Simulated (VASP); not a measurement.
# Nb(111): what the settings do to the work function, part 2 of 6

Aim: find which settings matter for a slab model of Nb(111), and what they cost.

VASP 6.6.1, plane waves and PAW; the level of theory is named at each step.

So far, highest filled level below the vacuum (eV): step 2 (the base run) 3.37.

## (3) Another mesh, mesh points along a 3, k-mesh 3×3×1

Level of this step: PBE; plane waves and PAW (Nb_pv) (VASP).

The mesh decides how well the Fermi level or the band edge is found.

INCAR

```
SYSTEM = Nb
PREC = Normal
ENCUT = 350
EDIFF = 1E-06
NELM = 120
ISMEAR = 1
SIGMA = 0.1
LREAL = .FALSE.
ALGO = Normal
GGA = PE
NBANDS = 75
LORBIT = 11
LWAVE = .FALSE.
LCHARG = .FALSE.
NCORE = 4
IDIPOL = 3
LDIPOL = .TRUE.
DIPOL = 0.5 0.5 0.5
LVHAR = .TRUE.
LVACPOTAV = .TRUE.
```

POSCAR

```
Nb
1.0
    4.6669047558      0.0000000000      0.0000000000
    2.3334523779      4.0416580756      0.0000000000
    0.0000000000      0.0000000000     27.5262794416
Nb
11
Direct
    0.6666666667      0.6666666667      0.3269602788
    0.0000000000      0.0000000000      0.3615682230
    0.3333333333      0.3333333333      0.3961761673
    0.6666666667      0.6666666667      0.4307841115
    0.0000000000      0.0000000000      0.4653920558
    0.3333333333      0.3333333333      0.5000000000
    0.6666666667      0.6666666667      0.5346079442
    0.0000000000      0.0000000000      0.5692158885
    0.3333333333      0.3333333333      0.6038238327
    0.6666666667      0.6666666667      0.6384317770
    0.0000000000      0.0000000000      0.6730397212
```

KPOINTS

```
Automatic mesh
0
Gamma
3 3 1
0 0 0
```

PAW data sets: Nb_pv (PBE family, release 64).

Run with:

```sh
$ mpirun -np 4 vasp_std
```

The program printed:

```text
[banner, memory and clock lines left out]
running    4 mpi-ranks, on    1 nodes
 distrk:  each k-point on    4 cores,    1 groups
 distr:  one band on    4 cores,    1 groups

 POSCAR found type information on POSCAR Nb
 POSCAR found :  1 types and      11 ions
 LDA part: xc-table for (Slater+PW92), standard interpolation
 POSCAR, INCAR and KPOINTS ok, starting setup
 FFT: planning ... GRIDC
 FFT: planning ... GRID_SOFT
 FFT: planning ... GRID
 WAVECAR not read
 entering main loop
       N       E                     dE             d eps       ncg     rms          rms(c)
DAV:   1     0.119030450541E+04    0.11903E+04   -0.53407E+04   602   0.111E+03
DAV:   2    -0.171710086552E+02   -0.12075E+04   -0.11691E+04   483   0.618E+02
DAV:   3    -0.110546155562E+03   -0.93375E+02   -0.88436E+02   700   0.141E+02
DAV:   4    -0.117377858759E+03   -0.68317E+01   -0.65914E+01   668   0.398E+01
DAV:   5    -0.117841632377E+03   -0.46377E+00   -0.45829E+00   756   0.850E+00    0.543E+01
DAV:   6    -0.153220010954E+03   -0.35378E+02   -0.27055E+02   708   0.768E+01    0.353E+01
DAV:   7    -0.148736878406E+03    0.44831E+01   -0.73003E+02   708   0.104E+02    0.229E+01
DAV:   8    -0.111405091536E+03    0.37332E+02   -0.16844E+02   740   0.511E+01    0.200E+01
DAV:   9    -0.109216072859E+03    0.21890E+01   -0.19362E+01   668   0.247E+01    0.162E+01
DAV:  10    -0.106856429387E+03    0.23596E+01   -0.58229E+00   724   0.904E+00    0.120E+01
DAV:  11    -0.106476682224E+03    0.37975E+00   -0.44520E-01   668   0.461E+00    0.106E+01
DAV:  12    -0.106193460535E+03    0.28322E+00   -0.13620E-01   700   0.224E+00    0.935E+00
DAV:  13    -0.105342549611E+03    0.85091E+00   -0.58397E-01   700   0.444E+00    0.613E+00
DAV:  14    -0.104915547767E+03    0.42700E+00   -0.74925E-01   676   0.420E+00    0.201E+00
DAV:  15    -0.104922367172E+03   -0.68194E-02   -0.93158E-02   660   0.190E+00    0.160E+00
DAV:  16    -0.104905356093E+03    0.17011E-01   -0.15790E-02   676   0.678E-01    0.105E+00
DAV:  17    -0.104895616533E+03    0.97396E-02   -0.39196E-02   692   0.120E+00    0.301E-01
DAV:  18    -0.104899681455E+03   -0.40649E-02   -0.19258E-02   700   0.768E-01    0.388E-01
DAV:  19    -0.104896471308E+03    0.32101E-02   -0.61545E-03   676   0.442E-01    0.167E-01
DAV:  20    -0.104896672865E+03   -0.20156E-03   -0.10396E-03   620   0.197E-01    0.124E-01
DAV:  21    -0.104896822786E+03   -0.14992E-03   -0.87122E-04   676   0.130E-01    0.615E-02
DAV:  22    -0.104897162617E+03   -0.33983E-03   -0.21304E-04   700   0.817E-02    0.483E-02
DAV:  23    -0.104897739626E+03   -0.57701E-03   -0.84542E-04   636   0.153E-01    0.747E-02
DAV:  24    -0.104897741481E+03   -0.18547E-05   -0.31300E-04   644   0.941E-02    0.191E-02
DAV:  25    -0.104897987685E+03   -0.24620E-03   -0.80857E-05   612   0.409E-02    0.142E-02
DAV:  26    -0.104898075834E+03   -0.88149E-04   -0.17744E-05   556   0.280E-02    0.130E-02
DAV:  27    -0.104898099985E+03   -0.24151E-04   -0.30210E-06   404   0.105E-02    0.134E-02
DAV:  28    -0.104898148753E+03   -0.48768E-04   -0.67079E-06   444   0.140E-02    0.692E-03
DAV:  29    -0.104898167449E+03   -0.18697E-04   -0.17994E-06   412   0.635E-03    0.408E-03
DAV:  30    -0.104898183291E+03   -0.15841E-04   -0.18737E-06   396   0.486E-03    0.354E-03
DAV:  31    -0.104898192268E+03   -0.89766E-05   -0.46790E-07   372   0.485E-03    0.205E-03
DAV:  32    -0.104898201573E+03   -0.93058E-05   -0.96584E-07   364   0.397E-03    0.231E-03
DAV:  33    -0.104898206050E+03   -0.44766E-05   -0.63619E-07   364   0.413E-03    0.344E-03
DAV:  34    -0.104898208838E+03   -0.27885E-05   -0.25404E-07   332   0.396E-03    0.270E-03
DAV:  35    -0.104898212385E+03   -0.35460E-05   -0.18519E-07   332   0.202E-03    0.219E-03
DAV:  36    -0.104898214007E+03   -0.16230E-05   -0.86512E-08   340   0.185E-03    0.163E-03
DAV:  37    -0.104898217750E+03   -0.37421E-05   -0.28493E-07   340   0.231E-03    0.128E-03
DAV:  38    -0.104898220163E+03   -0.24135E-05   -0.22406E-07   356   0.191E-03    0.103E-03
DAV:  39    -0.104898220247E+03   -0.84181E-07   -0.82346E-08   324   0.155E-03
 [... a notice as in an earlier step ...]

   1 F= -.10489822E+03 E0= -.10488991E+03  d E =-.249352E-01
```

Wall time 21 s (4 MPI ranks of Intel Xeon 6975P-C (Granite Rapids), shared host); peak memory 0.59 GiB; 76 s of CPU time.

OUTCAR, selected parts (step 3):

```text
 Found      3 irreducible k-points:

   k-points           NKPTS =      3   k-points in BZ     NKDIM =      3   number of bands    NBANDS=     75

   NELECT =     121.0000    total number of electrons

 E-fermi :   0.0198

 k-point     1 :       0.0000    0.0000    0.0000
  band No.  band energies     occupation
    ...
     58      -0.6032      2.00000
     59      -0.4512      2.00000
     60      -0.4512      2.00000
     61      -0.3255      2.00001
     62      -0.3255      2.00001
     63       0.0971      0.03461
     64       0.1004      0.01725
     65       0.1004      0.01725
     66       0.1419     -0.07091
     67       1.0406     -0.00000
    ...

 k-point     2 :       0.3333    0.0000    0.0000
  band No.  band energies     occupation
    ...
     56      -0.4152      2.00000
     57      -0.3778      2.00000
     58      -0.3370      2.00001
     59      -0.2773      2.00022
     60      -0.0282      1.71859
     61       0.2135     -0.01952
     62       0.2271     -0.01258
     63       0.4736     -0.00000
     64       0.5652     -0.00000
     65       0.6577     -0.00000
    ...

  Total       -5.7052992     -5.7052992     -6.4841201     -0.0000000     -0.0000000      0.0000000
  in kB      -17.6056873    -17.6056873    -20.0090104     -0.0000000     -0.0000000      0.0000000
  external PRESSURE =     -18.4067950 kB  Pullay stress =       0.0000000 kB

 POSITION                                       TOTAL-FORCE (eV/Angst)
 -----------------------------------------------------------------------------------
      4.66690      2.69444      9.00000         0.000000      0.000000      1.488620
      0.00000      0.00000      9.95263         0.000000      0.000000      0.052745
      2.33345      1.34722     10.90526        -0.000000      0.000000     -1.058163
      4.66690      2.69444     11.85788         0.000000     -0.000000     -0.344878
      0.00000      0.00000     12.81051         0.000000     -0.000000     -0.532246
      2.33345      1.34722     13.76314         0.000000     -0.000000     -0.000000
      4.66690      2.69444     14.71577        -0.000000     -0.000000      0.532246
      0.00000      0.00000     15.66840        -0.000000     -0.000000      0.344878
      2.33345      1.34722     16.62102         0.000000     -0.000000      1.058163
      4.66690      2.69444     17.57365        -0.000000     -0.000000     -0.052745
      0.00000      0.00000     18.52628        -0.000000     -0.000000     -1.488620
 -----------------------------------------------------------------------------------
    total drift:                               -0.000000     -0.000000     -0.000000

  FREE ENERGIE OF THE ION-ELECTRON SYSTEM (eV)
  ---------------------------------------------------
  free  energy   TOTEN  =      -104.8982202473 eV

  energy  without entropy=     -104.8732850816  energy(sigma->0) =     -104.88990853

 vacuum level on the upper side and lower side of the slab         3.225         3.225

 total charge
# of ion       s       p       d       tot
------------------------------------------
    1        0.376   6.087   3.038   9.501
    2        0.428   6.210   3.126   9.764
    3        0.412   6.281   3.032   9.725
    4        0.414   6.323   3.087   9.825
    5        0.424   6.304   3.113   9.841
    6        0.431   6.314   3.084   9.830
    7        0.424   6.304   3.113   9.841
    8        0.414   6.323   3.087   9.825
    9        0.412   6.281   3.032   9.725
   10        0.428   6.210   3.126   9.764
   11        0.376   6.087   3.038   9.501
--------------------------------------------------
tot          4.541  68.723  33.875 107.139

[... 8 parts as in an earlier step ...]

[... 3 further parts left out ...]
```

Numbers from this step:

* electronic cycles: 39
* free energy (TOTEN): -104.8982 eV
* energy at zero smearing: -104.8899 eV
* Fermi energy: 0.0198 eV
* vacuum levels: 3.225, 3.225 eV
* work functions of the upper and lower face: 3.205, 3.205 eV
* highest filled level below the vacuum: 3.205 eV

Force by atom:

| atom | x (eV/Å) | y (eV/Å) | z (eV/Å) | size |
| --- | --- | --- | --- | --- |
| Nb1 | 0.00 | 0.00 | 1.49 | 1.49 |
| Nb2 | 0.00 | 0.00 | 0.05 | 0.05 |
| Nb3 | 0.00 | 0.00 | -1.06 | 1.06 |
| Nb4 | 0.00 | 0.00 | -0.34 | 0.34 |
| Nb5 | 0.00 | 0.00 | -0.53 | 0.53 |
| Nb6 | 0.00 | 0.00 | 0.00 | 0.00 |
| Nb7 | 0.00 | 0.00 | 0.53 | 0.53 |
| Nb8 | 0.00 | 0.00 | 0.34 | 0.34 |
| Nb9 | 0.00 | 0.00 | 1.06 | 1.06 |
| Nb10 | 0.00 | 0.00 | -0.05 | 0.05 |
| Nb11 | 0.00 | 0.00 | -1.49 | 1.49 |

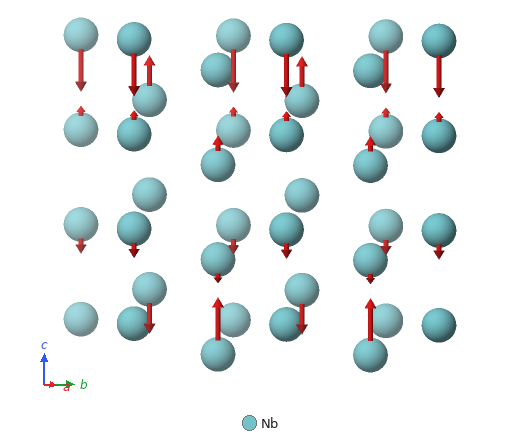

Force as arrows, the longest 1.49 eV/Å. 1×2×1 cells are drawn. Some periodic images of atoms are drawn too.

Against the base run its depth below the vacuum changes by -0.16 eV and the energy by -7.5 meV an atom.

## (4) Another mesh, mesh points along a 3, k-mesh 3×3×1 (run 2)

INCAR is that of step 3.

POSCAR is that of step 3.

KPOINTS is that of step 3.

Run with:

```sh
$ mpirun -np 4 vasp_std
```

The program printed:

```text
[... set-up lines as in an earlier step ...]
 entering main loop
       N       E                     dE             d eps       ncg     rms          rms(c)
[... 39 cycles as in an earlier step ...]
 [... a notice as in an earlier step ...]

   1 F= -.10489822E+03 E0= -.10488991E+03  d E =-.249352E-01
```

Run time: 23 s. Hardware: 4 MPI ranks; peak memory 0.59 GiB.

Parts of OUTCAR (step 4):

```text
[... 6 parts as in an earlier step ...]

[... 1 further part left out ...]
[key lines of the parts left out:]
E-fermi :   0.0198
```

Against the base run its depth below the vacuum changes by -0.16 eV and the energy by -7.5 meV an atom.

## (5) Another mesh, mesh points along a 9, k-mesh 9×9×1

Changes to INCAR since step 4:

```diff
@@ -14,3 +14,3 @@
 LCHARG = .FALSE.
-NCORE = 4
+KPAR = 4
 IDIPOL = 3
```

POSCAR is that of step 4.

KPOINTS

```
Automatic mesh
0
Gamma
9 9 1
0 0 0
```

Run with:

```sh
$ mpirun -np 4 vasp_std
```

The program printed:

```text
[... set-up lines as in an earlier step ...]
 entering main loop
       N       E                     dE             d eps       ncg     rms          rms(c)
DAV:   1     0.119351815521E+04    0.11935E+04   -0.53315E+04  2360   0.111E+03
DAV:   2    -0.187482153702E+02   -0.12123E+04   -0.11715E+04  1961   0.620E+02
DAV:   3    -0.110924383230E+03   -0.92176E+02   -0.87555E+02  2864   0.140E+02
DAV:   4    -0.117650748915E+03   -0.67264E+01   -0.64955E+01  2672   0.383E+01
[...]
DAV:  36    -0.104832706513E+03   -0.23292E-05   -0.20015E-07  1392   0.186E-03    0.132E-03
DAV:  37    -0.104832707531E+03   -0.10179E-05   -0.11055E-07  1344   0.180E-03    0.122E-03
DAV:  38    -0.104832707912E+03   -0.38097E-06   -0.83829E-08  1208   0.118E-03
 [... a notice as in an earlier step ...]

   1 F= -.10483271E+03 E0= -.10483366E+03  d E =0.284504E-02
```

Wall time 77 s (4 MPI ranks); peak memory 1.4 GiB; 5 min of CPU time.

Parts of OUTCAR (step 5):

```text
  Total       -5.8030037     -5.8030037     -6.0414824      0.0000000      0.0000000      0.0000000
  in kB      -17.9071887    -17.9071887    -18.6430976      0.0000000      0.0000000      0.0000000
  external PRESSURE =     -18.1524916 kB  Pullay stress =       0.0000000 kB

 POSITION                                       TOTAL-FORCE (eV/Angst)
 -----------------------------------------------------------------------------------
      4.66690      2.69444      9.00000        -0.000000     -0.000000      1.558250
      0.00000      0.00000      9.95263        -0.000000     -0.000000      0.049345
      2.33345      1.34722     10.90526         0.000000     -0.000000     -1.162839
      4.66690      2.69444     11.85788        -0.000000     -0.000000     -0.481691
      0.00000      0.00000     12.81051        -0.000000     -0.000000     -0.504808
      2.33345      1.34722     13.76314        -0.000000      0.000000      0.000000
      4.66690      2.69444     14.71577        -0.000000     -0.000000      0.504808
      0.00000      0.00000     15.66840         0.000000      0.000000      0.481691
      2.33345      1.34722     16.62102        -0.000000      0.000000      1.162839
      4.66690      2.69444     17.57365         0.000000      0.000000     -0.049345
      0.00000      0.00000     18.52628         0.000000     -0.000000     -1.558250
 -----------------------------------------------------------------------------------
    total drift:                               -0.000000     -0.000000     -0.000000

  FREE ENERGIE OF THE ION-ELECTRON SYSTEM (eV)
  ---------------------------------------------------
  free  energy   TOTEN  =      -104.8327079123 eV

  energy  without entropy=     -104.8355529567  energy(sigma->0) =     -104.83365626

[... 1 part as in an earlier step ...]

[... 2 further parts left out ...]
[key lines of the parts left out:]
E-fermi :  -0.1248
```

Against the base run its depth below the vacuum changes by +0.03 eV and the energy by -2.4 meV an atom.

## (6) Comparing the runs

Times are for 4 MPI ranks of Intel Xeon 6975P-C (Granite Rapids), shared host. The series side by side:

| no. | mesh points along a | highest filled level below the vacuum (eV) | energy at zero smearing less the lowest (eV) | time | memory (GiB) |
| --- | --- | --- | --- | --- | --- |
| 1 | 3 | 3.205 | 0 | 21 s | 0.59 |
| 2 | 3 | 3.205 | 0 | 23 s | 0.59 |
| 3 | 9 | 3.394 | 0.05625 | 77 s | 1.4 |

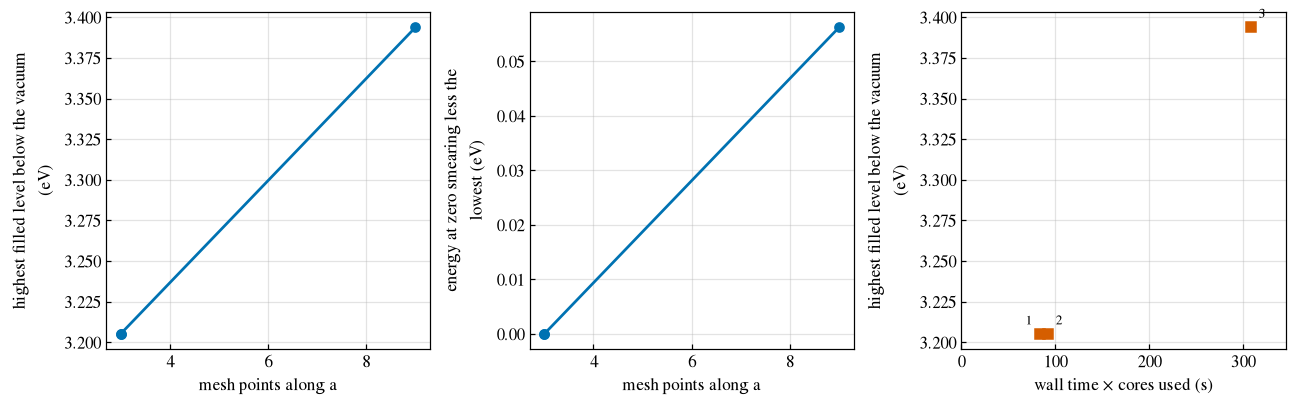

The series as plots; the last panel sets the first result against cost, with the runs numbered as in the table.

(Continued in part 3 of 6.)

[Lines on the potential files, build, host, timing and source positions are cut from VASP's logs without a mark.]

[Logs are printed without paths, hosts, clocks, repeated set-up lines and the standing remarks that a program may print on its own settings, such as how far it seeks lower states.]

[Hosts, paths, dates, database ids (printed as entryN), source tags and the programs' standing remarks are cut or masked in the printed files.]

[Runs that stopped without an error message from VASP are left out.]

[In band tables of VASP the shares of atoms and orbitals are scaled to a sum of 1 inside the atoms' spheres.]
